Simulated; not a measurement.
# Simulated STM of Al(110) with every third atom of each close-packed row removed, part 2 of 3

What would an STM show on Al(110) with every third atom of each close-packed row removed at several biases?

Plane-wave DFT, PBEsol, built-in PAW (the session's first sound run).

So far, work function, upper face (eV): step 2 (relaxing the slab) 4.24.

### Step 3. Band densities for the images

This step: plane-wave DFT, PBEsol, built-in PAW; Tersoff-Hamann images.

In the Tersoff-Hamann model the current follows the density of the states between the Fermi level and the bias, at the tip's place. That density is a faint tail, so the mesh is dense, empty bands are added and converged tightly, and narrow windows give the spectrum.

Input file input.yaml:

```yaml
crystal:
  lattice:
    - [4.05, 0.0, 0.0]
    - [0.0, 8.5913473914, 0.0]
    - [0.0, 0.0, 22.7275649276]
  atoms:
    - { symbol: Al, position: [0.0, 1.7e-09, 0.3739951916] }
    - { symbol: Al, position: [0.0, 0.3333333317, 0.3739951916] }
    - { symbol: Al, position: [0.0, 0.6666666667, 0.3739951916] }
    - { symbol: Al, position: [0.5, 0.1666666667, 0.4369975958] }
    - { symbol: Al, position: [0.5, 0.5000000017, 0.4369975958] }
    - { symbol: Al, position: [0.5, 0.8333333317, 0.4369975958] }
    - { symbol: Al, position: [0.0, -0.0066118156, 0.4963604196] }
    - { symbol: Al, position: [0.0, 0.339945149, 0.4963604196] }
    - { symbol: Al, position: [0.0, 0.6666666667, 0.501508491] }
    - { symbol: Al, position: [0.5, 0.1666666667, 0.5566829767] }
    - { symbol: Al, position: [0.5, 0.5032160796, 0.5644104654] }
    - { symbol: Al, position: [0.5, 0.8301172537, 0.5644104654] }
    - { symbol: Al, position: [0.0, 0.0070973964, 0.6158378619] }
    - { symbol: Al, position: [0.0, 0.326235937, 0.6158378619] }
kpoints:
  mp_grid: { grid: [16, 8, 1] }
hamiltonian:
  xc: pbesol
scf:
  occupations: { method: fermi_dirac, width: 0.05 }
  convergence: { dr2_threshold: 1.0e-09 }
  n_extra_bands: 28
efield:
  axis: 3
  dipole_correction: true
  ramp_position: 0.97
  ramp_width: 0.06
output:
  band_densities:
    - { e_range: [-0.1, 0] }
    - { e_range: [-0.5, 0] }
    - { e_range: [-1.0, 0] }
    - { e_range: [0, 0.1] }
    - { e_range: [0, 0.5] }
    - { e_range: [0, 1.0] }
    - { e_range: [-2.0, -1.8] }
    - { e_range: [-1.8, -1.6] }
    - { e_range: [-1.6, -1.4] }
    - { e_range: [-1.4, -1.2] }
    - { e_range: [-1.2, -1.0] }
    - { e_range: [-1.0, -0.8] }
    - { e_range: [-0.8, -0.6] }
    - { e_range: [-0.6, -0.4] }
    - { e_range: [-0.4, -0.2] }
    - { e_range: [-0.2, 0.0] }
    - { e_range: [0.0, 0.2] }
    - { e_range: [0.2, 0.4] }
    - { e_range: [0.4, 0.6] }
    - { e_range: [0.6, 0.8] }
    - { e_range: [0.8, 1.0] }
    - { e_range: [1.0, 1.2] }
    - { e_range: [1.2, 1.4] }
    - { e_range: [1.4, 1.6] }
    - { e_range: [1.6, 1.8] }
    - { e_range: [1.8, 2.0] }
  band_residual_tolerance: 0.0001
  dos: { projected: true, e_range: [-5, 4] }
  write_potential: true
  write_density: true
  volumetric_format: npy
```

On the command line:

```sh
$ dft run input.yaml --threads 2 --pin off --max-ram 3072MiB --backend cpu --events-out ev --progress --plain --runs-dir out
```

Numbers of over 12 decimals in the logs are rounded to 6 here.

The program printed:

```text
[...]
Crystal: 14 atoms, lattice volume = 790.805 Å³
Basis set: ecut = 420 eV, 15499 PW (Γ)
Bands: 49, of which v1, the nominal top of the filled ones, is band 21 counted from 1 (20 counted from 0)
Symmetry: 4 space group operations
[...]
k-points: 45 of 128
[...]
SCF iter   1: F=—  HF=-7338.516373 eV  |F-HF|=—  |Δ(HF+E_count)|=         —  Δρ=1.28e-3  dr2=1.10e-1  ethr=1.77e-3  p=-0.002 e·Å  D=-4.86e-4 V/Å  ΔV_dip=0.01 eV  dr2_dipole=4.43e-2  V_vac-E_F(+/−)=4.14/4.13 eV  ⟨swp⟩=8.1  Hψ=12127  notcnv=0  defer=559
[...]
SCF iter   8: F=-7338.513579 eV  HF=-7338.513579 eV  |F-HF|=2.79e-10  |Δ(HF+E_count)|=   5.95e-9  Δρ=1.07e-7  dr2=1.54e-10  ethr=2.38e-12  p=-0.031 e·Å  D=-7.11e-3 V/Å  ΔV_dip=0.16 eV  dr2_dipole=3.74e-13  V_vac-E_F(+/−)=4.26/4.10 eV  ⟨swp⟩=27.5  Hψ=20623  notcnv=0
SCF 1 converged in 8 iterations: F = -7338.513579 eV  dr2 = 1.54e-10
[...]
WARN: The output density's exchange-correlation potential varies sharply where the density is thin. Do not read a vacuum level from v_tot or v_xc, or from such a field of the output density. On a cell that repeats whose density bears no net charge and no dipole along the vacuum's axis use v_es (v_loc + v_h of the components); under efield.dipole_correction with no amplitude use v_es + v_field, which holds any externa [...]
SCF converged after 8 iterations
Free energy (F): -7338.513579 eV
[...]
Internal energy: -7338.460559 eV  (E = F + TS)
E sigma→0 (E₀):  -7338.487069 eV
Entropy (-TS):   -0.053020 eV (-3.787 meV/atom)
Fermi energy:    -0.612298 eV
Dipole field:    D = -0.007108 V/Å  (p = -0.031064 e·Å, saw-weighted, corrected)
Work function:   Φ+ = 4.2582 eV   Φ− = 4.0967 eV
[...]
--- Band table (eV; the first three rows and the last of 45) ---
  k-point 0: bands = [... 17 lower, -1.1467, -0.9835, -0.9511, -0.7942, -0.3833, 0.3211, 0.3922, 0.6225, ... 24 higher]
  k-point 1: bands = [... 17 lower, -1.0851, -1.0301, -0.5664, -0.5075, -0.0858, 0.0375, 0.3714, 0.4597, ... 24 higher]
  k-point 2: bands = [... 17 lower, -1.0169, -0.8288, -0.5200, -0.2185, -0.0696, 0.0942, 0.1338, 0.4882, ... 24 higher]
  k-point 44: bands = [... 17 lower, -2.3960, -2.0755, -1.9490, -1.6615, -0.9847, -0.4977, 0.1314, 0.3162, ... 24 higher]
--- Band densities, each state counted as filled ---
  window                                       electrons  max residual (eV)  cut levels
  e_range: [-0.1, 0]                            0.859375             5.8e-6           0
  e_range: [-0.5, 0]                            3.656250             5.9e-6           0
  e_range: [-1, 0]                              6.562500             5.9e-6           0
  e_range: [0, 0.1]                             0.468750             7.1e-6           0
  e_range: [0, 0.5]                             2.828125             2.7e-5           0
  e_range: [0, 1]                               6.562500             3.5e-5           0
  e_range: [-2, -1.8]                           1.187500             3.8e-6           0
  e_range: [-1.8, -1.6]                         1.406250             2.8e-6           0
  e_range: [-1.6, -1.4]                         1.234375             3.1e-6           0
  e_range: [-1.4, -1.2]                         1.250000             3.1e-6           0
  e_range: [-1.2, -1]                           0.937500             3.3e-6           0
  e_range: [-1, -0.8]                           1.390625             2.7e-6           0
  e_range: [-0.8, -0.6]                         0.906250             2.8e-6           0
  e_range: [-0.6, -0.4]                         1.203125             2.9e-6           0
  e_range: [-0.4, -0.2]                         1.562500             3.7e-6           0
  e_range: [-0.2, 0]                            1.500000             5.9e-6           0
  e_range: [0, 0.2]                             1.078125             1.0e-5           0
  e_range: [0.2, 0.4]                           1.140625             2.7e-5           0
  e_range: [0.4, 0.6]                           1.140625             3.0e-5           0
  e_range: [0.6, 0.8]                           1.546875             3.5e-5           0
  e_range: [0.8, 1]                             1.656250             3.1e-5           0
  e_range: [1, 1.2]                             1.187500             3.1e-5           0
  e_range: [1.2, 1.4]                           1.843750             3.5e-5           0
  e_range: [1.4, 1.6]                           1.468750             2.6e-5           0
  e_range: [1.6, 1.8]                           1.328125             3.2e-5           0
  e_range: [1.8, 2]                             1.703125             3.4e-5           0
```

Wall time 3.9 min (2 threads of Arm Neoverse N1, shared host); peak memory 2.2 GiB; 7.8 min of CPU time.

This step gave:

| Quantity | Value |
| --- | --- |
| energy at zero smearing | -7338.4871 eV |
| work function, upper face | 4.258 eV |
| work function, lower face | 4.097 eV |
| dipole along the normal | -0.03106 e·Å |
| decay constant at -0.1 V | 1.122 Å⁻¹ |
| decay constant at -0.5 V | 1.096 Å⁻¹ |
| decay constant at -1 V | 1.124 Å⁻¹ |
| decay constant at +0.1 V | 1.039 Å⁻¹ |
| decay constant at +0.5 V | 1.076 Å⁻¹ |
| decay constant at +1 V | 1.031 Å⁻¹ |
| step between the vacuum levels | 0.1616 eV |

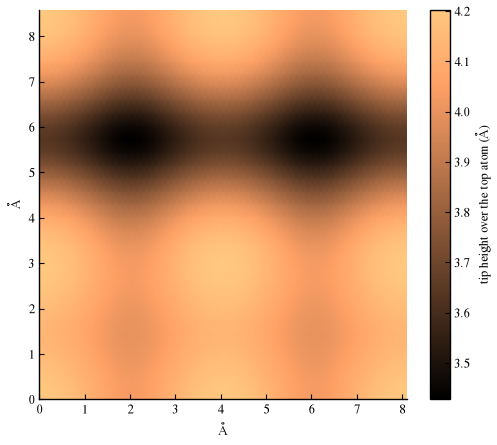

Tip height over the top atom over a1 and a2. Constant current at the density 3.086e-06 e/Å^3, sample bias +0.1 V. The cell is repeated, with its origin at the lower left corner.

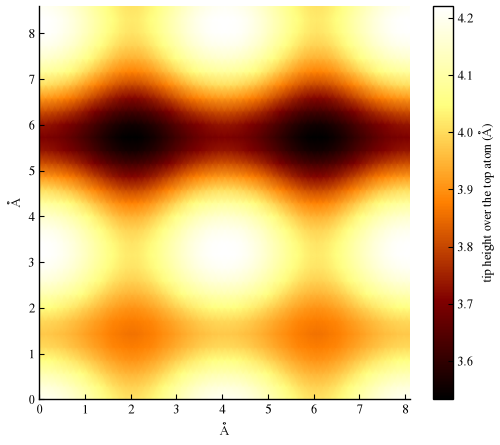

Tip height over the top atom over a1 and a2. Constant current at the density 1.415e-05 e/Å^3, sample bias +0.5 V. The cell is repeated, with its origin at the lower left corner.

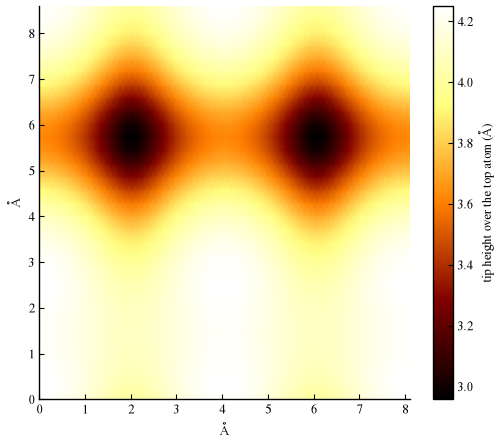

Tip height over the top atom over a1 and a2. Constant current at the density 3.653e-06 e/Å^3, sample bias -0.1 V. The cell is repeated, with its origin at the lower left corner.

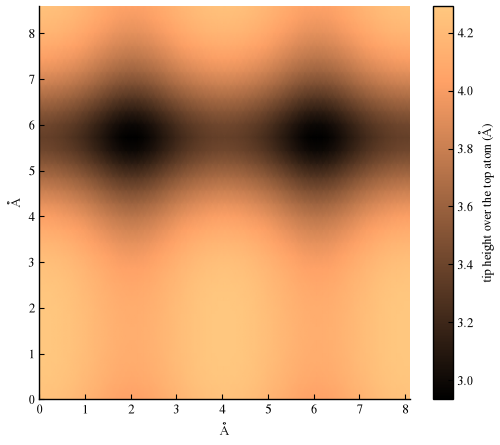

Tip height over the top atom over a1 and a2. Constant current at the density 2.725e-05 e/Å^3, sample bias -1 V. The cell is repeated, with its origin at the lower left corner.

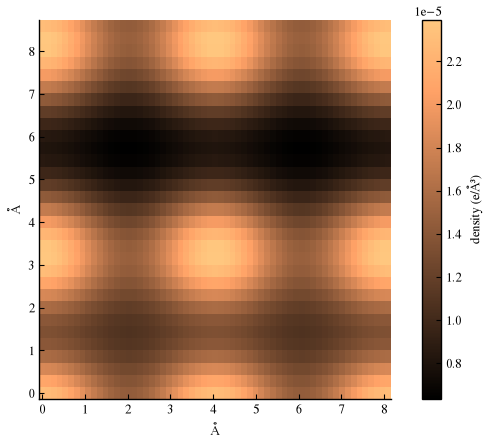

Density over a1 and a2. Constant height 4 Å over the top atom, sample bias +0.5 V. The cell is repeated, with its origin at the lower left corner.

The local density of states 4 A over the top atom by energy, zero at the Fermi level; values in e/(Å³ eV):

| energy (eV) | mean over the cell | over Al (atom 13) |
| --- | --- | --- |
| -1.90 | 7.6e-6 | 1.4e-5 |
| -1.70 | 6.2e-6 | 1.2e-5 |
| -1.50 | 9.4e-6 | 1.8e-5 |
| -1.30 | 8.8e-6 | 1.8e-5 |
| -1.10 | 6.6e-6 | 1.3e-5 |
| -0.90 | 9.9e-6 | 2.1e-5 |
| -0.70 | 6.5e-6 | 1.4e-5 |
| -0.50 | 1.9e-5 | 3.5e-5 |
| -0.30 | 4.3e-5 | 7.8e-5 |
| -0.10 | 5.7e-5 | 1.0e-4 |
| -0.05 | 3.7e-5 | 6.6e-5 |
| 0.05 | 3.1e-5 | 4.9e-5 |
| 0.10 | 2.6e-5 | 4.3e-5 |
| 0.30 | 3.2e-5 | 5.3e-5 |
| 0.50 | 2.8e-5 | 4.0e-5 |
| 0.70 | 4.5e-5 | 7.1e-5 |
| 0.90 | 1.2e-4 | 2.0e-4 |
| 1.10 | 4.7e-5 | 8.1e-5 |
| 1.30 | 8.7e-5 | 1.6e-4 |
| 1.50 | 7.8e-5 | 1.5e-4 |
| 1.70 | 5.1e-5 | 8.6e-5 |
| 1.90 | 8.6e-5 | 1.1e-4 |

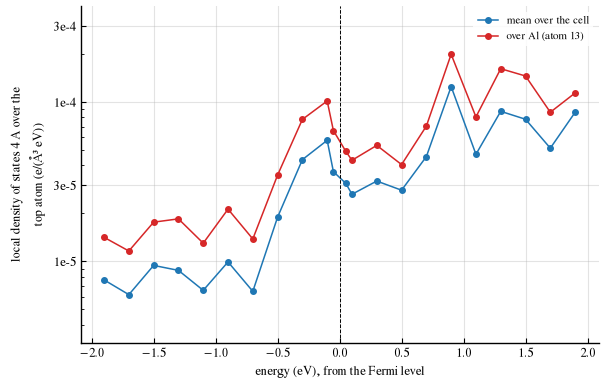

Local density of states 4 A over the top atom against energy.

States from 0 to 0.1 eV. Planar mean of the window's density against height over the top atom:

| height over the top atom (Å) | planar mean of the window's density (e/Å³) |
| --- | --- |
| 1.50 | 4.6e-4 |
| 1.75 | 2.9e-4 |
| 2.00 | 1.8e-4 |
| 2.25 | 1.1e-4 |
| 2.50 | 6.7e-5 |
| 2.75 | 4.0e-5 |
| 3.00 | 2.4e-5 |
| 3.25 | 1.5e-5 |
| 3.50 | 8.7e-6 |
| 3.75 | 5.2e-6 |
| 4.00 | 3.1e-6 |
| 4.25 | 1.8e-6 |
| 4.50 | 1.1e-6 |
| 4.75 | 6.4e-7 |
| 5.00 | 3.8e-7 |
| 5.25 | 2.2e-7 |
| 5.50 | 1.3e-7 |
| 5.75 | 7.8e-8 |
| 6.00 | 4.6e-8 |
| 6.25 | 2.7e-8 |
| 6.50 | 1.6e-8 |
| 6.75 | 9.7e-9 |
| 7.00 | 5.9e-9 |

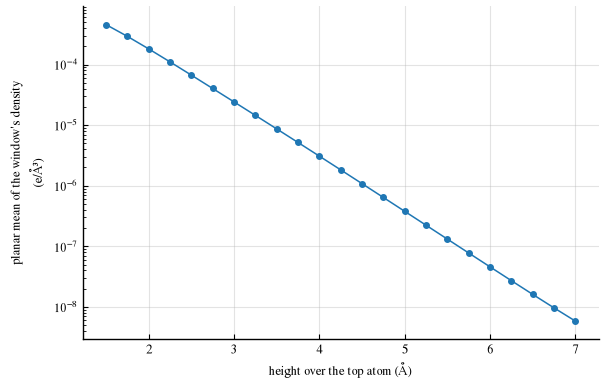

Planar mean of the window's density against height over the top atom.

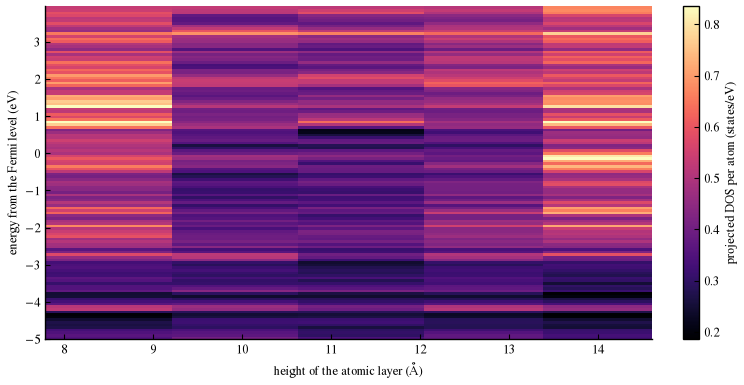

Projected DOS per atom over height of the atomic layer and energy from the Fermi level. Layers: Al3 Al3 Al3 Al3 Al2 from below.

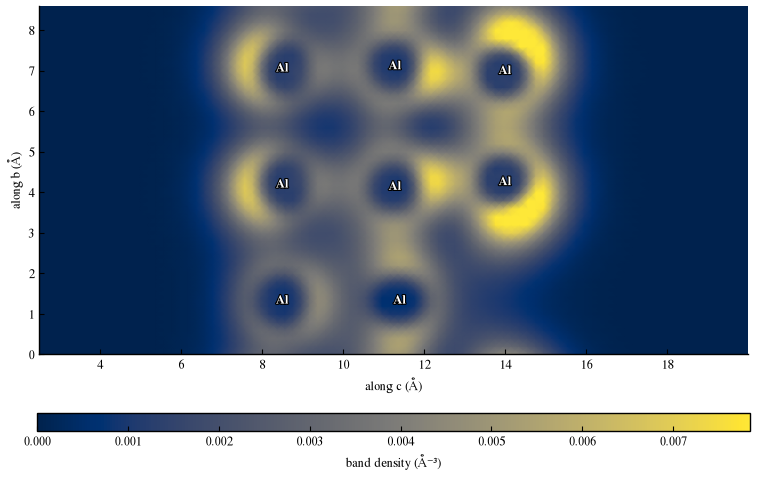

Band density in the cb plane at fractional x = 0.000, with atoms of Al within 0.2 Å of it. The map starts off the cell's origin, so that atoms lie inside it. The far vacuum is left out of the map.

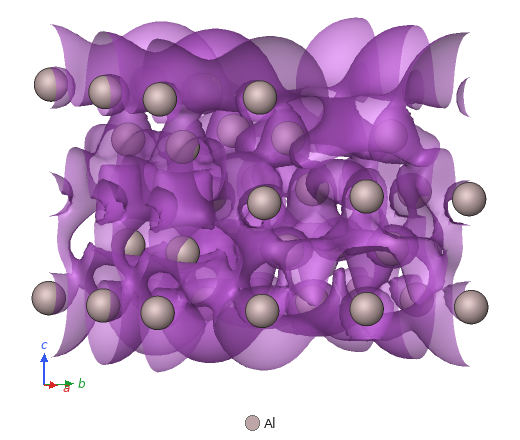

Surface of band density = 0.0027 Å⁻³, which holds about 70 % of the integral of its size. 2×1×1 cells are drawn.

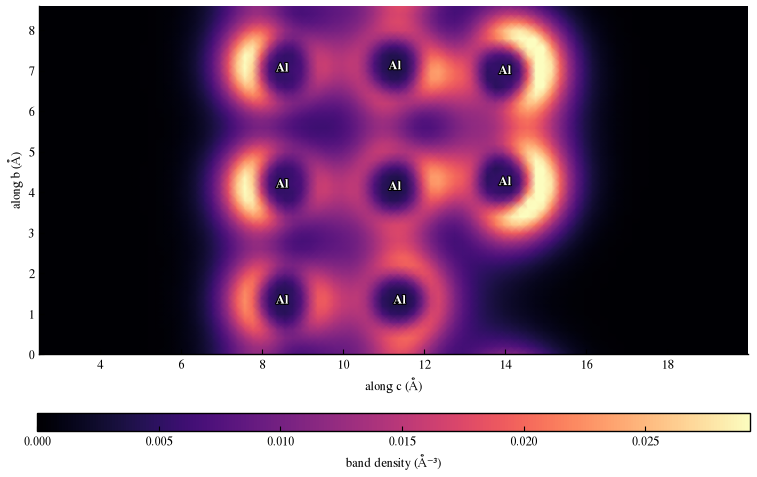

Band density in the cb plane at fractional x = 0.000, with atoms of Al within 0.2 Å of it. The map starts off the cell's origin, so that atoms lie inside it. The far vacuum is left out of the map.

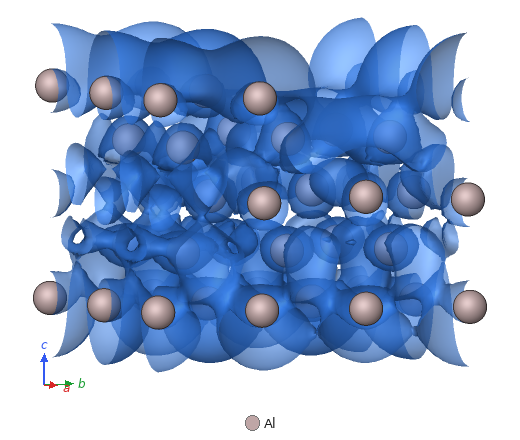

Surface of band density = 0.012 Å⁻³, which holds about 70 % of the integral of its size. 2×1×1 cells are drawn.

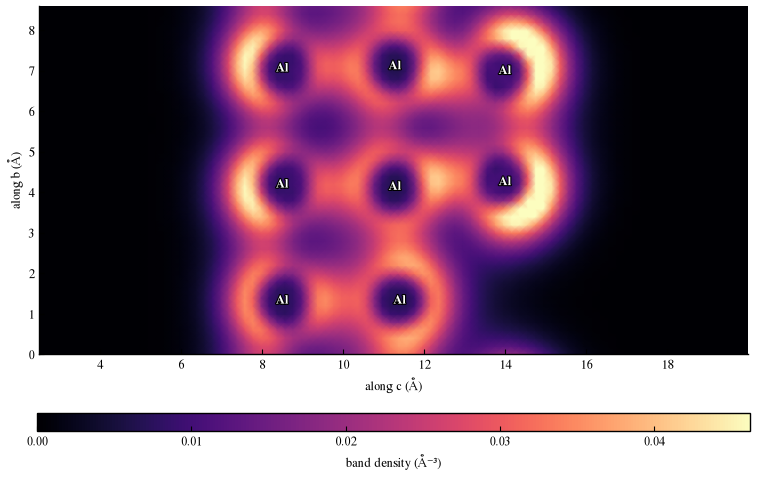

Band density in the cb plane at fractional x = 0.000, with atoms of Al within 0.2 Å of it. The map starts off the cell's origin, so that atoms lie inside it. The far vacuum is left out of the map.

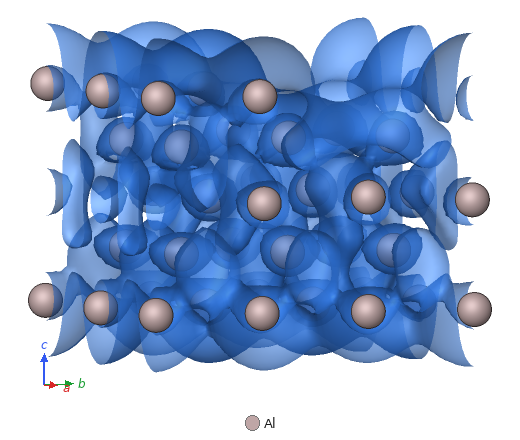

Surface of band density = 0.022 Å⁻³, which holds about 70 % of the integral of its size. 2×1×1 cells are drawn.

By hand: a state at energy E under a flat barrier decays with κ = 0.512 √(barrier in eV) Å⁻¹. For the window at +0.1 V the mean barrier is 4.26 − (+0.05) = 4.21 eV, so κ = 1.05 Å⁻¹ for states at the zone centre; the fit gives 1.04 Å⁻¹. The two agree.

Over the biases and setpoints the corrugation runs from 0.69 to 1.5 Å.

(Continued in part 3 of 3.)

[Logs are printed without paths, hosts, clocks, repeated set-up lines and the standing remarks that a program may print on its own settings, such as how far it seeks lower states.]

[Hosts, paths, dates, database ids (printed as entryN), source tags and the programs' standing remarks are cut or masked in the printed files.]
